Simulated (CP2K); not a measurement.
**CH4MgO (SMILES C[O][MgH]) at PM3**

What is the energy difference between two shapes of CH4MgO at PM3? 

The calculation is run with CP2K 2026.2.

### Step 1. The system as given

The species is CH4MgO (7 atoms), meant as a singlet with charge 0. SMILES: `C[O][MgH]`. The coordinates come from a PBE0-D4/def2-TZVP relaxation.

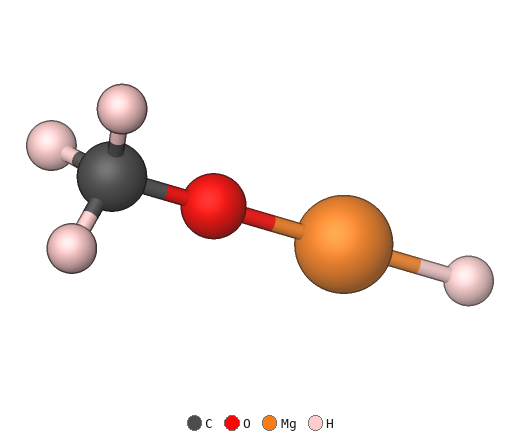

Viewed from a chosen angle; carbon dark grey, oxygen red, magnesium orange, hydrogen pink.

### Step 2. A single-point energy at PM3

calc.inp

```
&GLOBAL
 PROJECT calc
 RUN_TYPE ENERGY
 PRINT_LEVEL MEDIUM
&END GLOBAL

&FORCE_EVAL
 METHOD Quickstep
 &DFT
  CHARGE 0
  MULTIPLICITY 1
  &QS
   METHOD PM3
   EPS_DEFAULT 1.0E-10
   &SE
    &COULOMB
     CUTOFF [angstrom] 50
     RC_RANGE [angstrom] 0
    &END COULOMB
    &EXCHANGE
     CUTOFF [angstrom] 50
     RC_RANGE [angstrom] 0
    &END EXCHANGE
   &END SE
  &END QS
  &POISSON
   PERIODIC NONE
   POISSON_SOLVER ANALYTIC
  &END POISSON
  &SCF
   SCF_GUESS ATOMIC
   EPS_SCF 1.0E-07
   MAX_SCF 50
   &OT ON
    MINIMIZER DIIS
    PRECONDITIONER FULL_ALL
   &END OT
   &OUTER_SCF
    EPS_SCF 1.0E-07
    MAX_SCF 5
   &END OUTER_SCF
  &END SCF
  &PRINT
   &MOMENTS
    PERIODIC F
    REFERENCE COM
    MAX_MOMENT 1
   &END MOMENTS
   &MO_CUBES
    NLUMO 3
    NHOMO -1
    WRITE_CUBE F
   &END MO_CUBES
   &HIRSHFELD OFF
   &END HIRSHFELD
  &END PRINT
 &END DFT
 # structure
 &SUBSYS
  &CELL
   ABC [angstrom] 13.6 14.9 11.6
   PERIODIC NONE
  &END CELL
  &COORD
   C      5.927150     9.009350     6.034600
   O      6.690450     7.868950     6.133300
   Mg     7.669450     6.408250     6.259000
   H      5.648850     9.225950     4.992800
   H      6.460550     9.892350     6.415900
   H      4.991750     8.925850     6.607200
   H      8.608250     5.007650     6.379500
  &END COORD
 &END SUBSYS
&END FORCE_EVAL
```

Run with:

```console
$ OMP_NUM_THREADS=1 cp2k.psmp calc.inp > calc.out
```

Standard output:

```text
CP2K| version string:                                       CP2K version 2026.2
[...]
 GLOBAL| Method name                                                        CP2K
[...]
 GLOBAL| Run type                                                         ENERGY
[...]
                             - Atoms:                                          7
[...]
                             - Spherical basis functions:                     16
[...]
 Number of electrons:                                                         16
[...]
     1 OT DIIS     0.15E+00    0.0     0.36867047       -15.0942482861 -1.51E+01
[...]
     9 OT DIIS     0.15E+00    0.0     0.00000003       -18.2655626147 -4.55E-13
  *** SCF run converged in     9 steps ***
  Core-core repulsion energy [eV]:                            650.03740182824936
  Core Hamiltonian energy [eV]:                              -786.22780270234011
  Two-electron integral energy [eV]:                         -721.68166957853009
  Electronic energy [eV]:                                   -1147.06863749160516
  Total energy [eV]:                                         -497.03123566335574
  Atomic reference energy [eV]:                               495.96686621452187
  Heat of formation [kcal/mol]:                               -24.54494453033789
[...]
 SE_DIPOLE| Moment [Debye]          0.35695310      -0.53336226       0.04617909
 SE_DIPOLE| Derivative [a.u.]       0.00000000       0.00000000       0.00000000
 *** WARNING in qs_scf_post_se.F:140 :: Printing of MO cube files not ***
 *** implemented for Semi-Empirical method.                           ***
 ENERGY| Total FORCE_EVAL ( QS ) energy [hartree]            -18.265562614655533
[...]
```

Run time: 0.73 s. Hardware: 1 thread of Arm Neoverse V1, shared host.

### Step 3. The distorted shape, same level

mol.inp

```
&GLOBAL
 PROJECT_NAME mol
 RUN_TYPE ENERGY
 PRINT_LEVEL MEDIUM
&END

&FORCE_EVAL
 METHOD Quickstep
 &DFT
  CHARGE 0
  MULTIPLICITY 1
  # Quickstep
  &QS
   METHOD PM3
   EPS_DEFAULT 1.0E-10
   &SE
    &COULOMB
     CUTOFF [angstrom] 50
     RC_RANGE [angstrom] 0
    &END
    &EXCHANGE
     CUTOFF [angstrom] 50
     RC_RANGE [angstrom] 0
    &END
   &END
  &END
  &POISSON
   PERIODIC NONE
   POISSON_SOLVER ANALYTIC
  &END
  # self-consistent field
  &SCF
   SCF_GUESS ATOMIC
   EPS_SCF 1.0E-07
   MAX_SCF 50
   &OT ON
    MINIMIZER DIIS
    PRECONDITIONER FULL_ALL
   &END
   &OUTER_SCF
    EPS_SCF 1.0E-07
    MAX_SCF 5
   &END
  &END
  &PRINT
   &MOMENTS
    PERIODIC F
    REFERENCE COM
    MAX_MOMENT 1
   &END
   &MO_CUBES
    NLUMO 3
    NHOMO -1
    WRITE_CUBE F
   &END
   &HIRSHFELD OFF
   &END
  &END
 &END
 &SUBSYS
  # box in angstrom
  &CELL
   ABC [angstrom] 13.5 14.9 11.6
   PERIODIC NONE
  &END
  &COORD
   C      5.885822     8.993436     6.035240
   O      6.650386     7.870640     6.087256
   Mg     7.621380     6.396303     6.242266
   H      5.606825     9.217304     4.996437
   H      6.365356     9.903473     6.372840
   H      4.986642     8.864826     6.603563
   H      8.513358     4.996527     6.352867
  &END
 &END
&END
```

Run with:

```console
$ OMP_NUM_THREADS=1 cp2k.psmp -i mol.inp > mol.out 2>&1
```

Standard output:

```text
CP2K| version string:                                       CP2K version 2026.2
[...]
 GLOBAL| Method name                                                        CP2K
[...]
 GLOBAL| Run type                                                         ENERGY
[...]
                             - Atoms:                                          7
[...]
                             - Spherical basis functions:                     16
[...]
 Number of electrons:                                                         16
[...]
     1 OT DIIS     0.15E+00    0.0     0.37568962       -15.0454245638 -1.50E+01
[...]
     9 OT DIIS     0.15E+00    0.0     0.00000005       -18.2639940860 -1.02E-12
  *** SCF run converged in     9 steps ***
  Core-core repulsion energy [eV]:                            654.71506981971788
  Core Hamiltonian energy [eV]:                              -786.67924490870837
  Two-electron integral energy [eV]:                         -730.04875747812798
  Electronic energy [eV]:                                   -1151.70362364777247
  Total energy [eV]:                                         -496.98855382805448
  Atomic reference energy [eV]:                               495.96686621452187
  Heat of formation [kcal/mol]:                               -23.56067794783608
[...]
 SE_DIPOLE| Moment [Debye]          0.26516715      -0.44381126      -0.06997832
 SE_DIPOLE| Derivative [a.u.]       0.00000000       0.00000000       0.00000000
 *** WARNING in qs_scf_post_se.F:140 :: Printing of MO cube files not ***
 *** implemented for Semi-Empirical method.                           ***
 ENERGY| Total FORCE_EVAL ( QS ) energy [hartree]            -18.263994086001265
[...]
```

It took 0.73 s on 1 thread of Arm Neoverse V1, shared host.

### Step 4. Summary of results

Level: PM3.

| quantity | value |
| --- | --- |
| first shape: total energy | -18.26556 Eh |
| first shape: dipole moment | 0.64 D |
| first shape: heat of formation | -24.5 kcal/mol |
| distorted shape: total energy | -18.26399 Eh |
| distorted shape: dipole moment | 0.52 D |
| distorted shape: heat of formation | -23.6 kcal/mol |
| energy change with the atoms displaced | 0.043 eV |

**Reading.** With the atoms displaced the energy rises by 0.04 eV (1.0 kcal/mol). The first shape isn't relaxed at this level, so the change isn't measured from a minimum.
